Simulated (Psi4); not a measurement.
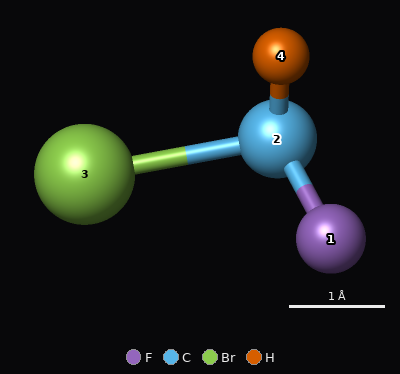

**Figure 1.** The structure as given in the input (ball-and-stick view, seen at a tilt; atoms are numbered from 1 in the order of the input).

## Excited-state calculation of CHBrF (charge −1) (part 1 of 3)

- system: CHBrF, charge −1
- method: EOM-CC2/def2-SVP, RHF (Psi4 1.11)

The geometry comes from this level: GFN2-xTB.

### The input (calc.py)
```python
import psi4

psi4.set_memory(1600000000)
psi4.set_num_threads(1)
psi4.core.set_output_file('run.log', False)

geom = psi4.geometry("""
-1 1
F     -0.295210    -1.007570     0.862400
C      0.332130    -0.350030    -0.242080
Br    -1.077140     1.006110    -0.900600
H      1.040210     0.351480     0.280280
symmetry c1
""")

psi4.set_options({
    'puream': True,
    'scf_type': 'pk',
    'num_frozen_docc': 11,
    'roots_per_irrep': [12],
})

E = psi4.energy("eom-cc2/def2-SVP")
print(f'total energy {E:.8f} hartree = {E * 27.211386:.5f} eV')
```

Machine: 1 thread of Intel Xeon @ 2.50GHz (Skylake/Cascade Lake), 64 GiB of memory available, shared host.

Launch command:
```bash
python calc.py
```

### Log
```
=> Loading Basis Set <=

    Name: DEF2-SVP
    Role: ORBITAL
    Keyword: BASIS

         ---------------------------------------------------------
                                   SCF
                              RHF Reference
                        1 Threads,   1525 MiB Core
         ---------------------------------------------------------

  ==> Geometry <==

    Molecular point group: c1
    Full point group: C1

    Geometry (in Angstrom), charge = -1, multiplicity = 1:

       Center              X                  Y                   Z               Mass
    ------------   -----------------  -----------------  -----------------  -----------------
         F            0.476311677548    -1.516133432330     1.379076521060    18.998403162730
         C            1.103651677548    -0.858593432330     0.274596521060    12.000000000000
         BR          -0.305618322452     0.497546567670    -0.383923478940    78.918337600000
         H            1.811731677548    -0.157083432330     0.796956521060     1.007825032230

  Running in c1 symmetry.

  Rotational constants: A =      1.38974  B =      0.12054  C =      0.11238 [cm^-1]
  Rotational constants: A =  41663.30954  B =   3613.56371  C =   3369.15998 [MHz]
  Nuclear repulsion =  146.197528030891277

  Charge       = -1
  Multiplicity = 1
  Electrons    = 52
  Nalpha       = 26
  Nbeta        = 26

  ==> Algorithm <==

  SCF Algorithm Type is PK.
  DIIS enabled.
  MOM disabled.
  Fractional occupation disabled.
  Guess Type is SAD.
  Energy threshold   = 1.00e-08
  Density threshold  = 1.00e-08
  Integral threshold = 1.00e-12

  ==> Primary Basis <==

  Basis Set: DEF2-SVP
    Blend: DEF2-SVP
    Number of shells: 27
    Number of basis functions: 65
    Number of Cartesian functions: 70
    Spherical Harmonics?: true
    Max angular momentum: 2

  ==> Integral Setup <==

  Using in-core PK algorithm.
   Calculation information:
      Number of atoms:                   4
      Number of AO shells:              27
      Number of primitives:             59
      Number of atomic orbitals:        70
      Number of basis functions:        65

      Integral cutoff                 1.00e-12
      Number of threads:                 1

  Performing in-core PK
  Using 4603170 doubles for integral storage.
  We computed 63459 shell quartets total.
  Whereas there are 71631 unique shell quartets.

  ==> DiskJK: Disk-Based J/K Matrices <==

    J tasked:                  Yes
    K tasked:                  Yes
    wK tasked:                  No
    Memory [MiB]:             1144
    Schwarz Cutoff:          1E-12

  Minimum eigenvalue in the overlap matrix is 1.2327022221E-02.
  Reciprocal condition number of the overlap matrix is 3.2365532398E-03.
    Using symmetric orthogonalization.

  ==> Pre-Iterations <==

  SCF Guess: Superposition of Atomic Densities via on-the-fly atomic UHF (no occupation information).

   -------------------------
    Irrep   Nso     Nmo
   -------------------------
     A         65      65
   -------------------------
    Total      65      65
   -------------------------

  ==> Iterations <==

                        Total Energy        Delta E     RMS |[F,P]|

   @RHF iter SAD: -2707.26850676352842   -2.70727e+03   0.00000e+00
   @RHF iter   1: -2709.58612627582852   -2.31762e+00   1.67185e-02 ADIIS/DIIS
   @RHF iter   2: -2709.75558418598757   -1.69458e-01   8.79924e-03 ADIIS/DIIS
   @RHF iter   3: -2709.80356083184279   -4.79766e-02   4.97153e-04 ADIIS/DIIS
   @RHF iter   4: -2709.80405560855252   -4.94777e-04   1.56530e-04 ADIIS/DIIS
   @RHF iter   5: -2709.80413091392757   -7.53054e-05   5.39040e-05 DIIS
   @RHF iter   6: -2709.80414358594817   -1.26720e-05   1.70424e-05 DIIS
   @RHF iter   7: -2709.80414575672603   -2.17078e-06   8.04822e-06 DIIS
   @RHF iter   8: -2709.80414648508304   -7.28357e-07   3.44344e-06 DIIS
   @RHF iter   9: -2709.80414665919898   -1.74116e-07   9.69903e-07 DIIS
   @RHF iter  10: -2709.80414667065588   -1.14569e-08   2.54167e-07 DIIS
   @RHF iter  11: -2709.80414667124842   -5.92536e-10   5.28679e-08 DIIS
   @RHF iter  12: -2709.80414667127070   -2.22826e-11   1.27853e-08 DIIS
   @RHF iter  13: -2709.80414667126934    1.36424e-12   3.88033e-09 DIIS
  Energy and wave function converged.

  ==> Post-Iterations <==

    Orbital Energies [Eh]
    ---------------------

    Doubly Occupied:

       1A   -489.721250     2A    -64.889853     3A    -58.261534
       4A    -58.260701     5A    -58.260602     6A    -26.037832
       7A    -11.084209     8A     -9.580940     9A     -7.195540
      10A     -7.190320    11A     -7.189814    12A     -2.937320
      13A     -2.935220    14A     -2.934840    15A     -2.929275
      16A     -2.929265    17A     -1.320116    18A     -0.778209
      19A     -0.613393    20A     -0.451578    21A     -0.427911
      22A     -0.390834    23A     -0.246963    24A     -0.193990
      25A     -0.185054    26A     -0.091225

    Virtual:

      27A      0.381761    28A      0.433875    29A      0.525199
      30A      0.728208    31A      0.846265    32A      0.879075
      33A      0.940164    34A      0.967420    35A      0.970263
      36A      0.986614    37A      1.005690    38A      1.023426
      39A      1.075670    40A      1.096572    41A      1.103287
      42A      1.212040    43A      1.398157    44A      1.627676
      45A      1.750264    46A      1.776116    47A      1.900709
      48A      1.959852    49A      2.285647    50A      2.381772
      51A      2.418585    52A      2.565596    53A      2.596747
      54A      2.647273    55A      3.329725    56A      3.703859
      57A      3.708898    58A      3.872566    59A      3.907939
      60A      4.146081    61A      4.149733    62A      4.207066
      63A      4.214531    64A      4.342416    65A      4.456777

    Final Occupation by Irrep:
              A
    DOCC [    26 ]
    NA   [    26 ]
    NB   [    26 ]

  @RHF Final Energy: -2709.80414667126934

   => Energetics <=

    Nuclear Repulsion Energy =            146.1975280308912772
    One-Electron Energy =               -4077.9277719882188649
    Two-Electron Energy =                1221.9260972860581660
    Total Energy =                      -2709.8041466712693364

Computation Completed

Properties will be evaluated at   0.000000,   0.000000,   0.000000 [a0]

Properties computed using the SCF density matrix

 Multipole Moments:

 ------------------------------------------------------------------------------------
     Multipole            Electronic (a.u.)      Nuclear  (a.u.)        Total (a.u.)
 ------------------------------------------------------------------------------------

 L = 1.  Multiply by 2.5417464519 to convert [e a0] to [Debye]
 Dipole X            :         -4.3812744            3.8244382           -0.5568361
 Dipole Y            :          3.9885642           -2.9096398            1.0789244
 Dipole Z            :         -2.7781346            2.6813373           -0.0967973
 Magnitude           :                                                    1.2179959

 ------------------------------------------------------------------------------------

	total time  =          2 seconds =       0.03 minutes
 MINTS: Wrapper to libmints.

   Calculation information:
      Number of threads:                 1
      Number of atoms:                   4
      Number of AO shells:              27
      Number of SO shells:              27
      Number of primitives:             59
      Number of atomic orbitals:        70
      Number of basis functions:        65

      Number of irreps:                  1
      Integral cutoff                 1.00e-12
      Number of functions per irrep: [  65 ]

 OEINTS: Overlap, kinetic, potential, dipole, and quadrupole integrals
         stored in file 35.

      Computing two-electron integrals...done
      Computed 1905604 non-zero two-electron integrals.
        Stored in file 33.

	Wfn Parameters:
	--------------------
	Wavefunction         = CC2
	Number of irreps     = 1
	Number of MOs        = 65
	Number of active MOs = 54
	AO-Basis             = NONE
	Semicanonical        = false
	Reference            = RHF
	Print Level          = 1

	IRREP	# MOs	# FZDC	# DOCC	# SOCC	# VIRT	# FZVR
	-----	-----	------	------	------	------	------
	 A	   65	    11	    15	    0	    39	    0
	Transforming integrals...
	IWL integrals will be deleted.
	(OO|OO)...
	Presorting SO-basis two-electron integrals.
	Sorting File: SO Ints (nn|nn) nbuckets = 1
	Constructing frozen core operators
	Starting first half-transformation.
	Sorting half-transformed integrals.
	First half integral transformation complete.
	Starting second half-transformation.
	Two-electron integral transformation complete.
	(OO|OV)...
	Starting second half-transformation.
	Two-electron integral transformation complete.
	(OO|VV)...
	Starting second half-transformation.
	Two-electron integral transformation complete.
	(OV|OO)...
	Starting first half-transformation.
	Sorting half-transformed integrals.
	First half integral transformation complete.
	Starting second half-transformation.
	Two-electron integral transformation complete.
	(OV|OV)...
	Starting second half-transformation.
	Two-electron integral transformation complete.
	(OV|VV)...
	Starting second half-transformation.
	Two-electron integral transformation complete.
	(VV|OO)...
	Starting first half-transformation.
	Sorting half-transformed integrals.
	First half integral transformation complete.
	Starting second half-transformation.
	Two-electron integral transformation complete.
	(VV|OV)...
	Starting second half-transformation.
	Two-electron integral transformation complete.
	(VV|VV)...
	Starting second half-transformation.
	Two-electron integral transformation complete.
	Frozen core energy     =  -2612.97432029782249

	Size of irrep 0 of <ab|cd> integrals:      2.313 (MW) /     18.508 (MB)
	Total:                                     2.313 (MW) /     18.508 (MB)

	Size of irrep 0 of <ia|bc> integrals:      0.890 (MW) /      7.118 (MB)
	Total:                                     0.890 (MW) /      7.118 (MB)

	Size of irrep 0 of tijab amplitudes:       0.342 (MW) /      2.738 (MB)
	Total:                                     0.342 (MW) /      2.738 (MB)

	Nuclear Rep. energy          =    146.19752803089128
	SCF energy                   =  -2709.80414667126934
	One-electron energy          =   -447.32432112735091
	Two-electron energy          =    204.29696672300483
	Reference energy             =  -2709.80414667127752

	total time  =          1 seconds =       0.02 minutes
            **************************
            *                        *
            *        CCENERGY        *
            *                        *
            **************************

    Nuclear Rep. energy (wfn)     =  146.197528030891277
    SCF energy          (wfn)     = -2709.804146671269336
    Reference energy    (file100) = -2709.804146671277522

    Input parameters:
    -----------------
    Wave function   =     CC2
    Reference wfn   =     RHF
    Brueckner       =     No
    Memory (Mbytes) =     1600.0
    Maxiter         =     50
    R_Convergence   =     1.0e-07
    E_Convergence   =     1.0e-06
    Restart         =     Yes
    DIIS            =     Yes
    AO Basis        =     NONE
    ABCD            =     NEW
    Cache Level     =     2
    Cache Type      =     LOW
    Print Level     =     1
    Num. of threads =     1
    # Amps to Print =     10
    Print MP2 Amps? =     No
    Analyze T2 Amps =     No
    Print Pair Ener =     No
    Local CC        =     No
    SCS-MP2         =     False
    SCSN-MP2        =     False
    SCS-CCSD        =     False

MP2 correlation energy -0.5497139951782746
                Solving CC Amplitude Equations
                ------------------------------
  Iter             Energy              RMS        T1Diag      D1Diag    New D1Diag    D2Diag
  ----     ---------------------    ---------   ----------  ----------  ----------   --------
     0        -0.549713995178275    0.000e+00    0.000000    0.000000    0.000000    0.133596
     1        -0.549223767093834    4.385e-02    0.008005    0.029767    0.029767    0.133596
     2        -0.554519068290119    1.435e-02    0.008764    0.033088    0.033088    0.136847
     3        -0.556019380427606    8.634e-03    0.010756    0.042233    0.042233    0.138164
     4        -0.555914738620965    2.268e-03    0.011136    0.044263    0.044263    0.138258
     5        -0.555926840067222    1.210e-03    0.011280    0.045172    0.045172    0.138269
     6        -0.555957418539863    4.539e-04    0.011320    0.045421    0.045421    0.138218
     7        -0.555959764762445    2.303e-04    0.011334    0.045482    0.045482    0.138208
     8        -0.555958571320878    7.963e-05    0.011334    0.045471    0.045471    0.138206
     9        -0.555959054683812    3.945e-05    0.011334    0.045469    0.045469    0.138208
    10        -0.555958501992691    1.500e-05    0.011335    0.045470    0.045470    0.138209
    11        -0.555958817048099    5.877e-06    0.011335    0.045470    0.045470    0.138210
    12        -0.555958760898809    1.609e-06    0.011335    0.045471    0.045471    0.138210
    13        -0.555958806512372    6.403e-07    0.011335    0.045471    0.045471    0.138210
    14        -0.555958810701107    2.268e-07    0.011335    0.045471    0.045471    0.138210
    15        -0.555958811813909    9.476e-08    0.011335    0.045471    0.045471    0.138210

    Iterations converged.

    Largest TIA Amplitudes:
              9   0        -0.0296812840
              9   1         0.0226501890
             11   0        -0.0145396484
             10   2         0.0126818755
             14   1        -0.0111925371
              8   2         0.0109493196
              7   2         0.0107487786
             10   1        -0.0102241958
              7   6         0.0088695697
             13   2         0.0077452640

    Largest TIjAb Amplitudes:
     13  13   7   7        -0.0297292569
     13  13   8   8        -0.0288946025
     14  14   5   5        -0.0279947979
     11  11   1   1        -0.0273826769
     14  14   0   0        -0.0271323885
     12  12   7   7        -0.0271115344
     10  10   2   2        -0.0251961857
     12  12   8   8        -0.0242974532
     14  14   1   1        -0.0230574447
     11  11   0   0        -0.0223893406

    SCF energy       (wfn)                    = -2709.804146671269336
    Reference energy (file100)                = -2709.804146671277522
```

Time and hardware: the Psi4 run behind this (4 atoms in its input) took 2.8 min on one thread of Intel Xeon Platinum 8259CL (Skylake/Cascade Lake). The machine was shared with other jobs.
